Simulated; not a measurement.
# CdSe (F-43m): Se_i (6-fold void), q = −1

Wanted: the geometry of Se_i (6-fold void) at charge −1 in CdSe (F-43m), and the states that it brings. We take a cell of 54 host atoms with 1 Se put in.

Method: plane-wave PAW DFT, r2SCAN; relaxation and single points of a defect supercell at fixed charge in a uniform background.

## Step 1: The structure

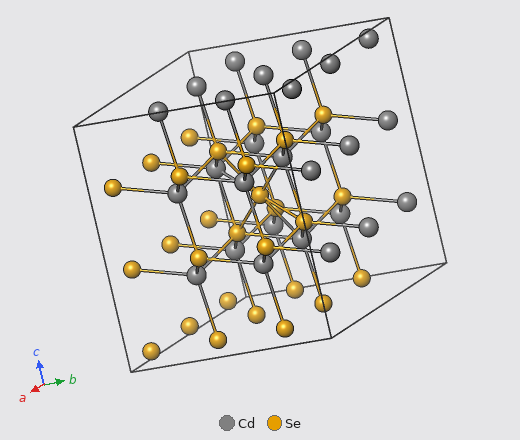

The starting structure, seen slightly off an axis (cadmium grey, selenium orange). Bonds to atoms that aren't drawn are left out.

The cell holds 55 atoms: 27 Cd and 28 Se. Its edges and angles: a = 13.012 Å, b = 13.012 Å, c = 13.012 Å, α = 60.0°, β = 60.0°, γ = 60.0°. It derives from CdSe (space group F-43m). Nearest the centre at fractional (0.708, 0.208, 0.875): Se55 at 0.00 Å, Cd37 at 2.54 Å, Se42 at 2.54 Å, Cd47 at 2.54 Å, Se38 at 2.54 Å, Cd43 at 2.54 Å, Se48 at 2.54 Å, Se20 at 3.98 Å. The cell carries charge −1.

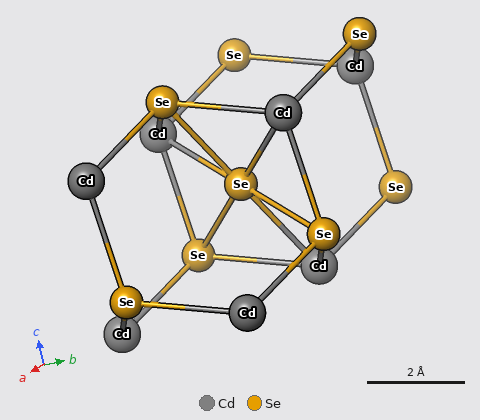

The atoms within 5 Å of the centre.

Structure file:

```xyz
55
Lattice="0.0000 9.2011 9.2011 9.2011 0.0000 9.2011 9.2011 9.2011 0.0000" Properties=species:S:1:pos:R:3 pbc="T T T"
Cd    0.0000    0.0000    0.0000
Se    1.5335    1.5335    1.5335
Cd    3.0670    3.0670    0.0000
Se    4.6006    4.6006    1.5335
Cd    6.1341    6.1341    0.0000
Se    7.6676    7.6676    1.5335
Cd    3.0670    0.0000    3.0670
Se    4.6006    1.5335    4.6006
Cd    6.1341    3.0670    3.0670
Se    7.6676    4.6006    4.6006
Cd    9.2011    6.1341    3.0670
Se   10.7347    7.6676    4.6006
Cd    6.1341    0.0000    6.1341
Se    7.6676    1.5335    7.6676
Cd    9.2011    3.0670    6.1341
Se   10.7347    4.6006    7.6676
Cd   12.2682    6.1341    6.1341
Se   13.8017    7.6676    7.6676
Cd    0.0000    3.0670    3.0670
Se    1.5335    4.6006    4.6006
Cd    3.0670    6.1341    3.0670
Se    4.6006    7.6676    4.6006
Cd    6.1341    9.2011    3.0670
Se    7.6676   10.7347    4.6006
Cd    3.0670    3.0670    6.1341
Se    4.6006    4.6006    7.6676
Cd    6.1341    6.1341    6.1341
Se    7.6676    7.6676    7.6676
Cd    9.2011    9.2011    6.1341
Se   10.7347   10.7347    7.6676
Cd    6.1341    3.0670    9.2011
Se    7.6676    4.6006   10.7347
Cd    9.2011    6.1341    9.2011
Se   10.7347    7.6676   10.7347
Cd   12.2682    9.2011    9.2011
Se   13.8017   10.7347   10.7347
Cd    0.0000    6.1341    6.1341
Se    1.5335    7.6676    7.6676
Cd    3.0670    9.2011    6.1341
Se    4.6006   10.7347    7.6676
Cd    6.1341   12.2682    6.1341
Se    7.6676   13.8017    7.6676
Cd    3.0670    6.1341    9.2011
Se    4.6006    7.6676   10.7347
Cd    6.1341    9.2011    9.2011
Se    7.6676   10.7347   10.7347
Cd    9.2011   12.2682    9.2011
Se   10.7347   13.8017   10.7347
Cd    6.1341    6.1341   12.2682
Se    7.6676    7.6676   13.8017
Cd    9.2011    9.2011   12.2682
Se   10.7347   10.7347   13.8017
Cd   12.2682   12.2682   12.2682
Se   13.8017   13.8017   13.8017
Se    9.9679   14.5685    8.4344
```

Known beforehand: the electronic dielectric constant, 8.42, and the static one, 12.20, computed on the host (DFPT, PBEsol, on the r2SCAN cell), and a cell off the functional's own equilibrium shifts the ionic part.

The cell's shortest repeat is 13.0 Å.

Spin is on, and the cell's moment is fixed at 1 μB.

## Step 2: Relaxation, r2SCAN

Random displacements of about 0.05 Å break the site symmetry at the start, so that the relaxation can reach a distorted minimum if there is one. Forces are taken at one point at (¼, ¼, ¼). The cell holds 1 electron more than the neutral one, with a uniform background that keeps it neutral on the whole. The electron count is odd, so at least one spin is unpaired; this run locks the moment at 1 μB.

qm1_M1.relax/input.yaml

```yaml
crystal:
  lattice:
    - [0.0, 3.0670449, 3.0670449]
    - [3.0670449, 0.0, 3.0670449]
    - [3.0670449, 3.0670449, 0.0]
  atoms:
    - { symbol: Cd, position: [0.0, 0.0, 0.0] }
    - { symbol: Se, position: [0.25, 0.25, 0.25] }
  supercell: [3, 3, 3]
  defects:
    - { interstitial: { symbol: Se, position: [0.708333, 0.208333, 0.875] } }
total_charge: -1
basis:
  ecutwfc: 500
  xc_grid: 2
hamiltonian:
  xc: r2scan
kpoints:
  mp_grid: { grid: [1, 1, 1], shift: [0.25, 0.25, 0.25] }
magnetization:
  spin_polarized: true
  initial_magnetization: 1
  spin_locking: { lock_magnetization: hard }
scf:
  occupations: { method: fixed }
  max_iter: 100
output:
  forces: true
  charged_corrections: { epsilon: 8.42, static_epsilon: 12.2 }
relax:
  f_tol: 0.02
  max_steps: 80
  random_displacement: { amplitude: 0.05, seed: 472 }
checkpoint:
  write: "../qm1_M1.relax.run"
  compress: false
  write_wavefunctions: true
  write_every: 100000
```

Command:

```
dft run input.yaml --threads 10 --pin off --max-ram 37683MiB --backend cuda --events-out ev --progress --plain --runs-dir out
```

Numbers of over 12 decimals in the logs are rounded to 6 here.

The log of the run:

```text
[... repeated set-up lines and file paths are left out, and long positions are rounded to six places ...]
Warning: This run holds its total moment fixed (magnetization.spin_locking.lock_magnetization: hard) and mixes its density by anderson or broyden (scf.mixing.algorithm, typed or taken by auto). [...]
Engine: dft, x86_64-unknown-linux-gnu
Pseudopotentials: kind: paw
Pseudopotential: Cd, paw, valence charge 20, recommended cutoff 500 eV (meta_gga), Cd.paw
Pseudopotential: Se, paw, valence charge 16, recommended cutoff 500 eV (meta_gga), Se.paw
Functional definition: r2SCAN
  parameter k0 = 0.174
  parameter k1 = 0.065
  parameter a1 = 4.9479
  exchange = r2scan_x(k0 = k0, k1 = k1, a1 = a1)
  correlation = r2scan_c
device memory: the entry about to start is reckoned to put 12.8 GiB on a device that reports 78.6 GiB free
GPU FFT provider: cuFFT
GPU libraries: cuBLAS 13.8.2, cuFFT 12.4.0, cuSOLVER 12.3.4
Crystal: 55 atoms, lattice volume = 1557.952 Å³
Basis set: ecut = 500 eV, 39597 PW (Γ), exchange–correlation on 192×192×192 points (8 copies of the dense FFT grid, shifted against one another)
Bands: 594, of which v1, the nominal top of the filled ones, is band 495 counted from 1 (494 counted from 0)
Symmetry: 1 space group operations
k-points: 1
Non-local potential: Cd, projectors of the file, l = 0: 3, l = 1: 2, l = 2: 2, l = 3: 1
Non-local potential: Se, projectors of the file, l = 0: 2, l = 1: 2, l = 2: 3, l = 3: 1
PAW form: soft (Blöchl's): semilocal exchange-correlation on the pseudo side does not see the compensation charge
PAW frozen core: Cd, regenerated for the run's functional (the file was generated under x = pbe(κ = 0.804, μ = 0.219515), c = pbe(β = 0.066725))
PAW frozen core: Se, regenerated for the run's functional (the file was generated under x = pbe(κ = 0.804, μ = 0.219515), c = pbe(β = 0.066725))
PAW one-centre angular grid: Cd, 590 points (default); XC on 160 Gauss nodes
PAW one-centre angular grid: Se, 590 points (default); XC on 160 Gauss nodes
Initial density: superposition of atomic densities (chi_scale 0.1, normalization cell, long waves kept (reshape's long-wave potential 0.21 eV rms))
Starting moments: Σ|m| = 1 μB on 55 of 55 sites
Initial wavefunctions: pseudopotential atomic-orbital guess
GPU buffer pool allocated for 884736 grid points (all kernels)
GPU transforms: local potential and band sums: pruned to the plane-wave sphere, on 96×96×96
Functional: x = r2scan, c = r2scan; τ floored in thin density (d = 2e-4 eV/Å³)
SCF iter   1: F=—  HF=-376666.841459 eV  |F-HF|=—  |Δ(HF+E_count)|=         —  Δρ=2.58e-2 (↑2.54e-2 ↓2.58e-2)  dr2=5.12e1  dr2_τ=4.42e-2  dr2_m=3.09e-2  M=1.000 μB ∫|m|=1.022 μB  β_m=1.20  ethr=3.10e-3  ⟨swp⟩=5.0  Hψ=3276  notcnv=0  defer=194
preconditioner: auto → Resta (q_TF=auto, 2.529 Å⁻¹)  ε∞=3.5  [insulator: Δε(μ)=0.366 eV  Ē_g=13.224 eV  n_scr=410 (ndim 8)  ℏωp=20.9 eV  f_vac=0.173  ε∞_Penn≈3.5]
spin=Collinear: Resta preconditioning applied to the charge; magnetization (m = ρ↑ − ρ↓) channel mixes plain (no charge-response kernel on spin).
SCF iter   2: F=—  HF=-376657.549720 eV  |F-HF|=—  |Δ(HF+E_count)|=    9.29e0  Δρ=1.54e-2 (↑1.54e-2 ↓1.54e-2)  dr2=1.47e1  dr2_τ=1.38e-1  dr2_m=4.70e-3  M=1.000 μB ∫|m|=1.094 μB  β_m=1.20  ethr=3.10e-3  ⟨swp⟩=3.0  Hψ=1824  notcnv=0  defer=188  κ⁻¹=1.0e0(r=1)
SCF iter   3: F=—  HF=-376654.405296 eV  |F-HF|=—  |Δ(HF+E_count)|=    3.14e0  Δρ=7.98e-3 (↑7.98e-3 ↓7.38e-3)  dr2=3.59e0  dr2_τ=1.71e-2  dr2_m=4.67e-2  M=1.000 μB ∫|m|=1.376 μB  β_m=1.20  ethr=1.49e-3  ⟨swp⟩=2.5  Hψ=1769  notcnv=0  defer=191  κ⁻¹=2.0e-2(r=2)
SCF iter   4: F=—  HF=-376654.253471 eV  |F-HF|=—  |Δ(HF+E_count)|=   1.52e-1  Δρ=5.86e-3 (↑5.86e-3 ↓5.84e-3)  dr2=1.52e0  dr2_τ=1.06e-2  dr2_m=1.27e-3  M=1.000 μB ∫|m|=1.480 μB  β_m=1.20  ethr=3.63e-4  ⟨swp⟩=2.5  Hψ=1500  notcnv=0  defer=195  κ⁻¹=1.8e-2(r=3)
SCF iter   5: F=—  HF=-376654.065710 eV  |F-HF|=—  |Δ(HF+E_count)|=   1.88e-1  Δρ=2.32e-3 (↑2.28e-3 ↓2.32e-3)  dr2=5.13e-1  dr2_τ=1.50e-3  dr2_m=6.45e-3  M=1.000 μB ∫|m|=1.668 μB  β_m=1.20  ethr=1.54e-4  ⟨swp⟩=2.5  Hψ=1826  notcnv=0  defer=194  κ⁻¹=1.1e-3(r=4)
SCF iter   6: F=—  HF=-376654.075679 eV  |F-HF|=—  |Δ(HF+E_count)|=   9.97e-3  Δρ=1.60e-3 (↑1.49e-3 ↓1.60e-3)  dr2=2.11e-1  dr2_τ=8.95e-4  dr2_m=1.01e-3  M=1.000 μB ∫|m|=1.510 μB  β_m=1.20  ethr=5.19e-5  ⟨swp⟩=4.0  Hψ=1871  notcnv=0  defer=195  κ⁻¹=9.8e-4(r=5)
SCF iter   7: F=—  HF=-376654.054176 eV  |F-HF|=—  |Δ(HF+E_count)|=   2.15e-2  Δρ=4.22e-4 (↑4.22e-4 ↓3.90e-4)  dr2=1.35e-2  dr2_τ=5.84e-5  dr2_m=1.74e-4  M=1.000 μB ∫|m|=1.523 μB  β_m=1.20  ethr=2.13e-5  ⟨swp⟩=2.0  Hψ=1817  notcnv=0  defer=195  κ⁻¹=2.6e-4(r=6)
SCF iter   8: F=—  HF=-376654.064989 eV  |F-HF|=—  |Δ(HF+E_count)|=   1.08e-2  Δρ=2.91e-4 (↑2.91e-4 ↓2.83e-4)  dr2=5.03e-3  dr2_τ=2.77e-5  dr2_m=6.14e-5  M=1.000 μB ∫|m|=1.590 μB  β_m=1.20  ethr=1.36e-6  ⟨swp⟩=2.0  Hψ=1503  notcnv=0  defer=195  κ⁻¹=7.3e-5(r=7)
SCF iter   9: F=—  HF=-376654.080377 eV  |F-HF|=—  |Δ(HF+E_count)|=   1.54e-2  Δρ=1.69e-4 (↑1.69e-4 ↓1.32e-4)  dr2=1.81e-3  dr2_τ=7.11e-6  dr2_m=5.32e-5  M=1.000 μB ∫|m|=1.673 μB  β_m=1.20  ethr=5.08e-7  ⟨swp⟩=2.0  Hψ=1502  notcnv=0  defer=190  κ⁻¹=9.6e-6(r=8)
SCF iter  10: F=—  HF=-376654.080742 eV  |F-HF|=—  |Δ(HF+E_count)|=   3.66e-4  Δρ=8.45e-5 (↑8.45e-5 ↓8.14e-5)  dr2=4.07e-4  dr2_τ=1.59e-6  dr2_m=6.09e-6  M=1.000 μB ∫|m|=1.712 μB  β_m=1.20  ethr=1.83e-7  ⟨swp⟩=2.5  Hψ=1771  notcnv=0  defer=195  κ⁻¹=8.7e-6(r=8)
SCF iter  11: F=—  HF=-376654.080786 eV  |F-HF|=—  |Δ(HF+E_count)|=   4.42e-5  Δρ=4.51e-5 (↑3.70e-5 ↓4.51e-5)  dr2=1.14e-4  dr2_τ=5.02e-7  dr2_m=2.87e-6  M=1.000 μB ∫|m|=1.730 μB  β_m=1.20  ethr=4.12e-8  ⟨swp⟩=3.0  Hψ=1783  notcnv=0  defer=195  κ⁻¹=1.3e-5(r=8)
SCF iter  12: F=—  HF=-376654.080817 eV  |F-HF|=—  |Δ(HF+E_count)|=   3.03e-5  Δρ=1.89e-5 (↑1.89e-5 ↓1.73e-5)  dr2=1.90e-5  dr2_τ=1.76e-7  dr2_m=1.37e-6  M=1.000 μB ∫|m|=1.729 μB  β_m=1.20  ethr=1.15e-8  ⟨swp⟩=2.5  Hψ=1779  notcnv=0  defer=195  κ⁻¹=3.9e-6(r=8)
SCF iter  13: F=—  HF=-376654.080832 eV  |F-HF|=—  |Δ(HF+E_count)|=   1.49e-5  Δρ=1.26e-5 (↑1.18e-5 ↓1.26e-5)  dr2=8.09e-6  dr2_τ=6.22e-8  dr2_m=4.86e-7  M=1.000 μB ∫|m|=1.722 μB  β_m=1.20  ethr=1.01e-9  ⟨swp⟩=4.0  Hψ=3451  notcnv=0  κ⁻¹=2.4e-6(r=8)
SCF iter  14: F=-376654.080837 eV  HF=-376654.080838 eV  |F-HF|=1.20e-6  |Δ(HF+E_count)|=   6.23e-6  Δρ=6.76e-6 (↑6.17e-6 ↓6.76e-6)  dr2=2.18e-6  dr2_τ=1.48e-8  dr2_m=6.73e-8  M=1.000 μB ∫|m|=1.714 μB  ethr=8.18e-10  ⟨swp⟩=4.0  Hψ=3125  notcnv=0
SCF 1 converged in 14 iterations: F = -376654.080837 eV  dr2 = 2.18e-6
[...]
SCF iter   3: F=—  HF=-376657.629329 eV  |F-HF|=—  |Δ(HF+E_count)|=   9.61e-3  Δρ=1.27e-4 (↑1.27e-4 ↓1.27e-4)  dr2=5.04e-4  dr2_τ=9.48e-6  dr2_m=1.93e-8  M=1.000 μB ∫|m|=1.075 μB  β_m=1.20  ethr=1.36e-7  ⟨swp⟩=2.0  Hψ=1748  notcnv=0  defer=195  κ⁻¹=9.6e-3(r=2)
SCF iter   4: F=—  HF=-376657.620049 eV  |F-HF|=—  |Δ(HF+E_count)|=   9.28e-3  Δρ=3.75e-5 (↑3.74e-5 ↓3.75e-5)  dr2=5.95e-5  dr2_τ=9.41e-7  dr2_m=1.52e-8  M=1.000 μB ∫|m|=1.076 μB  β_m=1.20  ethr=5.10e-8  ⟨swp⟩=2.0  Hψ=1980  notcnv=0  defer=184  κ⁻¹=2.1e-4(r=3)
SCF iter   5: F=—  HF=-376657.643073 eV  |F-HF|=—  |Δ(HF+E_count)|=   2.30e-2  Δρ=1.45e-5 (↑1.40e-5 ↓1.45e-5)  dr2=1.37e-5  dr2_τ=1.23e-7  dr2_m=4.85e-8  M=1.000 μB ∫|m|=1.075 μB  β_m=1.20  ethr=6.02e-9  ⟨swp⟩=2.0  Hψ=1965  notcnv=0  defer=181  κ⁻¹=8.1e-5(r=4)
SCF iter   6: F=—  HF=-376657.643080 eV  |F-HF|=—  |Δ(HF+E_count)|=   6.28e-6  Δρ=6.59e-6 (↑6.59e-6 ↓5.94e-6)  dr2=2.20e-6  dr2_τ=1.16e-8  dr2_m=8.82e-9  M=1.000 μB ∫|m|=1.075 μB  β_m=1.20  ethr=1.38e-9  ⟨swp⟩=2.0  Hψ=1897  notcnv=0  defer=181  κ⁻¹=2.5e-5(r=5)
SCF iter   7: F=—  HF=-376657.643080 eV  |F-HF|=—  |Δ(HF+E_count)|=   6.48e-7  Δρ=3.77e-6 (↑3.21e-6 ↓3.77e-6)  dr2=4.04e-7  dr2_τ=4.70e-9  dr2_m=1.19e-8  M=1.000 μB ∫|m|=1.075 μB  β_m=1.20  ethr=2.22e-10  ⟨swp⟩=2.0  Hψ=1500  notcnv=0  defer=181  κ⁻¹=9.8e-6(r=6)
SCF iter   8: F=—  HF=-376657.643080 eV  |F-HF|=—  |Δ(HF+E_count)|=   1.32e-7  Δρ=1.86e-6 (↑1.86e-6 ↓1.84e-6)  dr2=1.23e-7  dr2_τ=1.45e-9  dr2_m=5.29e-10  M=1.000 μB ∫|m|=1.075 μB  β_m=1.20  ethr=1.01e-11  ⟨swp⟩=3.0  Hψ=3076  notcnv=0  κ⁻¹=1.3e-6(r=7)
SCF iter   9: F=-376657.643080 eV  HF=-376657.643081 eV  |F-HF|=6.97e-8  |Δ(HF+E_count)|=   2.11e-7  Δρ=6.90e-7 (↑6.83e-7 ↓6.90e-7)  dr2=1.77e-8  dr2_τ=2.33e-10  dr2_m=8.37e-10  M=1.000 μB ∫|m|=1.075 μB  ethr=1.01e-11  ⟨swp⟩=3.0  Hψ=2958  notcnv=0
SCF 15 converged in 9 iterations: F = -376657.643080 eV  dr2 = 1.77e-8
relax step  15: F+E_penalty+E_count = -376657.64308045 eV  Δ(F+E_penalty+E_count) = -5.652e-4 eV  max|allowed force component| = 1.465e-2 eV/Å  Δτ_max = 0.0141 Å  (9 SCF iters, accepted)
NSCF: frozen V_eff on 1 k-points
the band table was solved once a step of the walk had ended and its energy, with any forces and stress, was formed, with the checks that follow a solve (4991 applications of the Hamiltonian). They found nothing against the state; [...]
iter 1 solved again at ethr=1.80e-12 eV; its pass at ethr=3.10e-3 eV (dr2=1.78e-8 eV) is discarded
SCF iter   1: F=—  HF=-376657.643080 eV  |F-HF|=—  |Δ(HF+E_count)|=         —  Δρ=6.90e-7 (↑6.83e-7 ↓6.90e-7)  dr2=1.77e-8  dr2_τ=2.33e-10  dr2_m=8.37e-10  M=1.000 μB ∫|m|=1.075 μB  β_m=1.20  ethr=1.80e-12  ⟨swp⟩=2.0  Hψ=4291  notcnv=0
SCF iter   2: F=-376657.643080 eV  HF=-376657.643080 eV  |F-HF|=3.49e-9  |Δ(HF+E_count)|=   6.15e-8  Δρ=5.06e-7 (↑5.06e-7 ↓5.02e-7)  dr2=1.11e-8  dr2_τ=1.37e-10  dr2_m=1.01e-10  M=1.000 μB ∫|m|=1.075 μB  ethr=1.79e-12  ⟨swp⟩=3.0  Hψ=2257  notcnv=0
SCF 16 converged in 2 iterations: F = -376657.643080 eV  dr2 = 1.11e-8
NSCF: frozen V_eff on 1 k-points
the band table was solved once a step of the walk had ended and its energy, with any forces and stress, was formed, with the checks that follow a solve (3985 applications of the Hamiltonian). They found nothing against the state; [...]
SCF converged after 2 iterations
Stability not checked: this state was not tested for a lower state beside it, because the mixer in use, unlike msr1, does not test its closes by its own steps (another_mixer; see scf.mixing.algorithm and scf.lower_state_search)
Magnetization: 1.0000 μB (495.0000 up, 494.0000 down)
Absolute magnetization: 1.0612 μB (∫|ρ↑−ρ↓|, with the PAW one-centre terms)
Spin contamination: 0.0002 ħ² per cell (⟨S²⟩ above its minimum at these occupations)
Per-site moments (μB) at R_I (Å): [(0.00731538, 1.091992), (0.011991, 1.091861), (0.0078094, 1.090096), [... 52 left out ...]
Free energy (F): -376657.643080 eV
Harris-Foulkes:  -376657.643080 eV  (|F-HF|=3.49e-9)
Internal energy: -376657.643080 eV  (E = F + TS)
E sigma→0 (E₀):  -376657.643080 eV
Fermi energy:    8.591156 (↑ 8.591156, ↓ 7.337718) eV
--- Per-component energies (eV) ---
  E_band       = -25527.725286
  E_kinetic    = 16998.959013
  E_local      = -175557.118704  (includes V_loc(G=0)·N_el)
  E_nonlocal   = -15735.119951
  E_hartree    = 83567.706751
  E_xc         = -7311.678053
  E_vxc        = -9620.519709  (∫ρ·V_xc dr)
  E_paw        = -164769.468295  (= ΣΔE_a)
  E_vpaw       = -9363.523513  (= ΣTr[D̂ρ^β])
  E_aug_tail   = -0.005688  (compensation charges beyond the density's cutoff)
  E_vtau       = 614.189924  (kinetic-family band-sum trace: ∫τ·v_τ [+ j·A + Jᵃ·Aᵃ] dr)
  E_ewald      = -113786.255777
  E_core_change = -64.662376  (= ΣΔE_core)
  E_smearing   = -0.000000  (= −TS)
  E_closure    = -0.000000  (closes the sum)
  E_deformation_potential = -12.947394  (in the stress; not in F)
  Σ components = -376657.643080   (vs F -376657.643080, Δ=0.00e0)
--- Forces (eV/Å), atoms counted from 1 ---
  atom   1  Cd    -0.00455477     0.00424387     0.00705471
  atom   2  Se     0.00435258    -0.00478750    -0.00263021
  [... 17 atoms left out ...]
  atom  20  Se     0.00460209    -0.00572740    -0.00370221
  [... 4 atoms left out ...]
  atom  25  Cd    -0.00565666     0.00718195     0.00599109
  [... 4 atoms left out ...]
  atom  30  Se    -0.00017036    -0.00862386    -0.00704271
  [... 6 atoms left out ...]
  atom  37  Cd    -0.00443884     0.00337147     0.00788496
  atom  38  Se     0.00955144     0.00023284    -0.01396699
  [... 3 atoms left out ...]
  atom  42  Se     0.00156692    -0.00260681    -0.00951135
  atom  43  Cd    -0.00627585    -0.00050761     0.00524715
  [... 3 atoms left out ...]
  atom  47  Cd     0.00191768     0.00654666     0.00327152
  atom  48  Se     0.00361040    -0.00188496    -0.00019746
  [... 6 atoms left out ...]
  atom  55  Se     0.00013554    -0.00129750     0.00196556
  max |Σ_I F_I| component: 1.94e-3 eV/Å
--- Charged-cell corrections in eV (Makov–Payne, q = -1.000 e, ε = 12.200) ---
  F (periodic)     = -376657.643080  (uncorrected; the corrections below are reported, never added to it)
  E_corr1          = +0.147034  (monopole, q²α_M/2εL)
  F Makov-Payne    = -376657.496047  (F + E_corr1; no measured alignment; for a localised charge, not one spread in a band: unchecked)
  no potential alignment in this run, which stands beside a crystal: run the host's input off dft write-host-input, and read the two finished runs by dft place-levels (neither reads a slab, a wire or a sheet, whose cell leaves a vacuum)
--- Band table (eV) ---
  k-point 0 ↑: bands = ["-97.4007", "-97.3977", "-97.3920", "-97.3909", [... 586 left out ...] "15.6302", "15.6909", "15.8290", "15.8667"]
  k-point 0 ↓: bands = ["-97.3999", "-97.3970", "-97.3912", "-97.3901", [... 586 left out ...] "15.6544", "15.7141", "15.8529", "15.8903"]
--- Relaxed structure (15 steps of the walk, 15 accepted, 0 SCFs on fresh bases) ---
  F+E_penalty+E_count = -376657.64308045 eV   max|allowed force component| = 1.465e-2 eV/Å
  atoms:
    - { symbol: Cd, position: [0.000122, -0.001686, -0.002329] }
    - { symbol: Se, position: [0.081793, 0.079057, 0.084390] }
    [... 17 atoms left out ...]
    - { symbol: Se, position: [0.418812, 0.078873, 0.084125] }
    [... 4 atoms left out ...]
    - { symbol: Cd, position: [0.334683, 0.327897, 0.002475] }
    [... 4 atoms left out ...]
    - { symbol: Se, position: [0.416576, 0.412876, 0.752658] }
    [... 6 atoms left out ...]
    - { symbol: Cd, position: [0.669020, -0.001156, -0.003464] }
    - { symbol: Se, position: [0.749997, 0.076766, 0.087004] }
    [... 3 atoms left out ...]
    - { symbol: Se, position: [0.752219, 0.074484, 0.746868] }
    - { symbol: Cd, position: [0.645796, 0.332879, 0.041779] }
    [... 3 atoms left out ...]
    - { symbol: Cd, position: [0.664144, 0.325721, 0.664462] }
    - { symbol: Se, position: [0.769181, 0.486456, 0.637623] }
    [... 6 atoms left out ...]
    - { symbol: Se, position: [0.769271, 0.297140, 0.827311] }
```

Wall time 40 s (1 × NVIDIA H100 80GB HBM3 with 10 threads of AMD EPYC 7R13 (Zen 3), shared host); peak memory 4.6 GiB.

[end of part 1 of 2]

[Logs are printed without paths, hosts, clocks, repeated set-up lines and the standing remarks that a program may print on its own settings, such as how far it seeks lower states.]

[Hosts, paths, dates, database ids (printed as entryN), source tags and the programs' standing remarks are cut or masked in the printed files.]

[A defect's name tells the site on which it was built; relaxed atoms can leave that site.]

[For some hosts the program warned that the k-mesh of the response run may be too coarse for force constants and the static dielectric constant; such warnings are not shown here.]
